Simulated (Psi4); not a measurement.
SnS: energy and gradient calculation

- system: SnS, multiplicity 3, SMILES [S][Sn]
- method: SVWN5/def2-TZVP, UKS (Psi4 1.11)

The run did not end well. The geometry is that of the parent species in another charge or spin state.

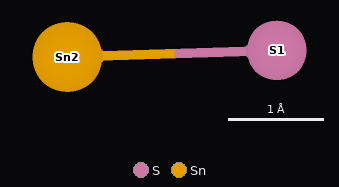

**Figure 1.** The structure as given in the input (ball-and-stick view, seen at a tilt; atoms are numbered from 1 in the order of the input). Sticks mark near contacts.

### Input (calc.py)
```python
import psi4

psi4.set_memory(1600000000)
psi4.set_num_threads(1)
psi4.set_output_file('ssn.out', False)

mol = psi4.geometry("""
0 3
S      0.000000     0.000000     0.000000
Sn     0.000000     0.000000     2.209026
units angstrom
symmetry c1
no_reorient
no_com
""")

options = {'basis': 'def2-TZVP', 'reference': 'uks', 'puream': True, 'e_convergence': 1e-09, 'd_convergence': 1e-06, 'scf_type': 'pk', 'dft_radial_points': 99, 'dft_spherical_points': 590, 'maxiter': 150, 'level_shift': 0.3, 'level_shift_cutoff': 1e-09}
psi4.set_options(options)

e_tot, wfn = psi4.gradient("scf", dft_functional={"name": "SVWN5", "x_functionals": {"LDA_X": {}}, "c_functionals": {"LDA_C_VWN": {}}}, return_wfn=True)
psi4.oeprop(wfn, "WIBERG_LOWDIN_INDICES", "MULLIKEN_CHARGES", "MAYER_INDICES")
print('gradient / Eh bohr^-1')
print(e_tot.np.round(6))
print(f'energy = {wfn.energy():.10f} Eh')
for k, v in sorted(psi4.core.scalar_variables().items()):
    print(f'{k:45s} {v:18.10f}')
```

Launched with:
```bash
python calc.py
```

### The program's output
```
Psi4 1.11 release

gradient() will perform analytic gradient computation.

   => Loading Basis Set <=

    Name: DEF2-TZVP
    Role: ORBITAL
    Keyword: BASIS

    !!!  WARNING: ECP capability is in beta. Please check occupations closely.  !!!

         ---------------------------------------------------------
                                   SCF
                              UKS Reference
                        1 Threads,   1525 MiB Core
         ---------------------------------------------------------

  ==> Geometry <==

    Molecular point group: c1
    Full point group: C_inf_v

    Geometry (in Angstrom), charge = 0, multiplicity = 3:

       Center              X                  Y                   Z               Mass
    ------------   -----------------  -----------------  -----------------  -----------------
         S            0.000000000000     0.000000000000     0.000000000000    31.972071174400
         SN           0.000000000000     0.000000000000     2.209026000000   119.902201630000

  Running in c1 symmetry.

  Rotational constants: A = ************  B =      0.02881  C =      0.02881 [cm^-1]
  Rotational constants: A = ************  B =    863.75065  C =    863.75065 [MHz]
  Nuclear repulsion =   84.322401889267027

  Charge       = 0
  Multiplicity = 3
  Electrons    = 38
  Nalpha       = 20
  Nbeta        = 18

  ==> Algorithm <==

  SCF Algorithm Type is PK.
  DIIS enabled.
  MOM disabled.
  Fractional occupation disabled.
  Guess Type is SAD.
  Energy threshold   = 1.00e-09
  Density threshold  = 1.00e-06
  Integral threshold = 1.00e-12

  ==> Primary Basis <==

  Basis Set: DEF2-TZVP
    Blend: DEF2-TZVP
    Number of shells: 29
    Number of basis functions: 87
    Number of Cartesian functions: 101
    Spherical Harmonics?: true
    Max angular momentum: 3

  Core potential: DEF2-TZVP
    Number of shells: 4
    Number of ECP primitives: 18
    Number of ECP core electrons: 28
    Max angular momentum: 3

  ==> DFT Potential <==

   => LibXC <=

    Version 7.1.2

   => Composite Functional: SVWN5 <=

    Slater exchange
    Vosko, Wilk & Nusair (VWN5)

    Deriv               =              1
    GGA                 =          FALSE
    Meta                =          FALSE

    Exchange Hybrid     =          FALSE
    MP2 Hybrid          =          FALSE

   => Exchange Functionals <=

    1.0000         XC_LDA_X

   => Correlation Functionals <=

    1.0000     XC_LDA_C_VWN

   => LibXC Density Thresholds  <==

    XC_LDA_C_VWN:  1.00E-15
    XC_LDA_X:  1.00E-15

   => Molecular Quadrature <=

    Radial Scheme          =       TREUTLER
    Pruning Scheme         =           NONE
    Nuclear Scheme         =       TREUTLER

    Blocking Scheme        =         OCTREE
    BS radius alpha        =              1
    Pruning alpha          =              1
    Radial Points          =             99
    Spherical Points       =            590
    Total Points           =         109442
    Total Blocks           =            954
    Max Points             =            256
    Max Functions          =             86
    Weights Tolerance      =       1.00E-15

  ==> Integral Setup <==

  Using in-core PK algorithm.
   Calculation information:
      Number of atoms:                   2
      Number of AO shells:              29
      Number of primitives:             56
      Number of atomic orbitals:       101
      Number of basis functions:        87

      Integral cutoff                 1.00e-12
      Number of threads:                 1

  Performing in-core PK
  Using 14657412 doubles for integral storage.
  We computed 88347 shell quartets total.
  Whereas there are 94830 unique shell quartets.

  ==> DiskJK: Disk-Based J/K Matrices <==

    J tasked:                  Yes
    K tasked:                   No
    wK tasked:                  No
    Memory [MiB]:             1088
    Schwarz Cutoff:          1E-12

  Cached 100.0% of DFT collocation blocks in 0.055 [GiB].

  Minimum eigenvalue in the overlap matrix is 3.9088413760E-03.
  Reciprocal condition number of the overlap matrix is 9.7188602506E-04.
    Using symmetric orthogonalization.

  ==> Pre-Iterations <==

  SCF Guess: Superposition of Atomic Densities via on-the-fly atomic UHF (no occupation information).

 WARNING: Atomic UHF is not converging! Try casting from a smaller basis or call Rob at CCMST.
   -------------------------
    Irrep   Nso     Nmo
   -------------------------
     A         87      87
   -------------------------
    Total      87      87
   -------------------------

  ==> Iterations <==

                        Total Energy        Delta E     RMS |[F,P]|

   @UKS iter SAD:  -609.73959783787393   -6.09740e+02   0.00000e+00
   @UKS iter   1:  -610.42002904258447   -6.80431e-01   9.28704e-03 DIIS/ADIIS/SHIFT
   @UKS iter   2:  -610.61552692980638   -1.95498e-01   7.66873e-03 DIIS/ADIIS/SHIFT
   @UKS iter   3:  -610.72492160489821   -1.09395e-01   1.77120e-03 DIIS/ADIIS/SHIFT
   @UKS iter   4:  -610.73942648751631   -1.45049e-02   4.56105e-04 DIIS/ADIIS/SHIFT
   @UKS iter   5:  -610.74043304954864   -1.00656e-03   1.27212e-04 DIIS/ADIIS/SHIFT
   @UKS iter   6:  -610.74055051202868   -1.17462e-04   3.67024e-05 DIIS/SHIFT
   @UKS iter   7:  -610.74056196372567   -1.14517e-05   1.45602e-05 DIIS/SHIFT
   @UKS iter   8:  -610.74056428838423   -2.32466e-06   8.19451e-06 DIIS/SHIFT
   @UKS iter   9:  -610.74056507984039   -7.91456e-07   3.68605e-06 DIIS/SHIFT
[... 131 lines of further cycles ...]
   @UKS iter 141:  -610.75011950200894   -1.81955e-04   9.54689e-05 DIIS/SHIFT
   @UKS iter 142:  -610.75019621726312   -7.67153e-05   1.30793e-04 DIIS/ADIIS/SHIFT
   @UKS iter 143:  -610.75031206093831   -1.15844e-04   1.21175e-04 DIIS/ADIIS/SHIFT
   @UKS iter 144:  -610.75041389553814   -1.01835e-04   1.15965e-04 DIIS/ADIIS/SHIFT
   @UKS iter 145:  -610.75053797645342   -1.24081e-04   8.86643e-05 DIIS/SHIFT
   @UKS iter 146:  -610.75055457045778   -1.65940e-05   1.40802e-04 DIIS/ADIIS/SHIFT
   @UKS iter 147:  -610.75064192850652   -8.73580e-05   1.25454e-04 DIIS/ADIIS/SHIFT
   @UKS iter 148:  -610.75069333909664   -5.14106e-05   1.35164e-04 DIIS/ADIIS/SHIFT
   @UKS iter 149:  -610.75072274731076   -2.94082e-05   1.53593e-04 DIIS/ADIIS/SHIFT
   @UKS iter 150:  -610.75080588568039   -8.31384e-05   1.32966e-04 DIIS/ADIIS/SHIFT

PsiException: Could not converge SCF iterations in 150 iterations.

  Failed to converge.
```

### Standard output
```
Traceback (most recent call last):
  [frames left out]
psi4.driver.p4util.exceptions.SCFConvergenceError: Could not converge SCF iterations in 150 iterations.
```

### What the run reported

- outcome: not converged
- hardware: 1 thread of Intel Xeon (Granite Rapids), 128 GiB of memory available, shared host
- wall time: 32 s
- peak memory: 0.4 GiB

The run did not converge: “psi4.driver.p4util.exceptions.SCFConvergenceError: Could not converge SCF iterations in 150 iterations.” Its last values are not results. The record of the run, not the program, notes: occupations held by overlap or a lasting level shift; may not be the lowest state.
